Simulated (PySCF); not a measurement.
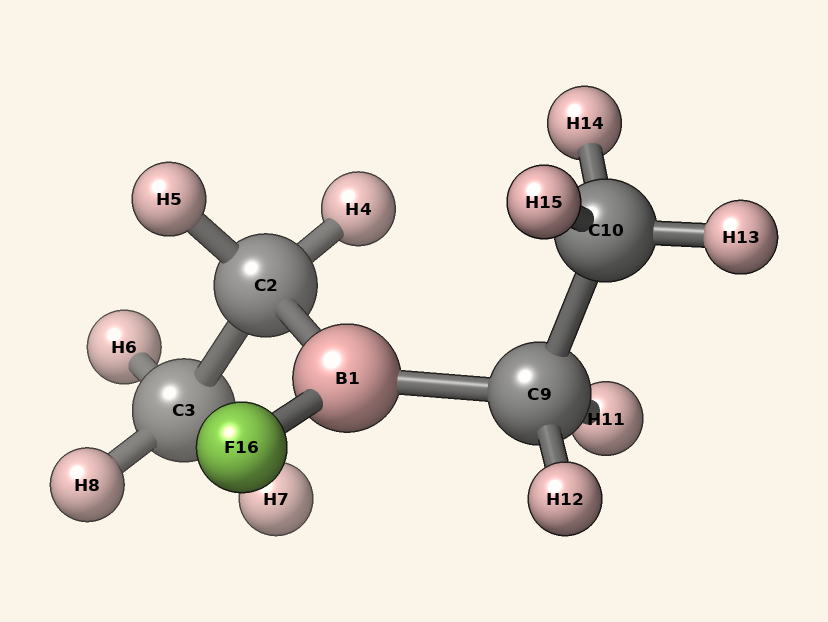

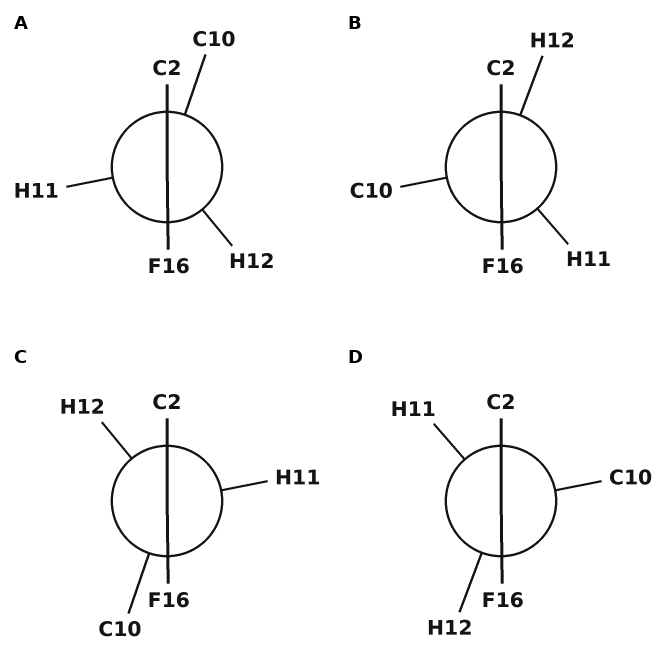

Depth is shown by fading: the farther an atom, the more it takes the colour of the background. Bonds that would overlap in a projection are set slightly apart. The computed structure is the end point of a PBE0-D3(BJ)/def2-SVP optimisation. No frequency run is at hand to confirm it as a minimum.

> Which Newman projection shows the view along B1–C9, with B1 in front?

D. The torsion angle F16–B1–C9–C10 is −100°, anticlinal.

Run time: the PBE0-D3(BJ)/def2-SVP geometry optimisation behind this (16 atoms in its input) took 3.6 min on one thread of Arm Neoverse N1, with a peak memory of 0.54 GiB. The host was shared, so the time is rough.
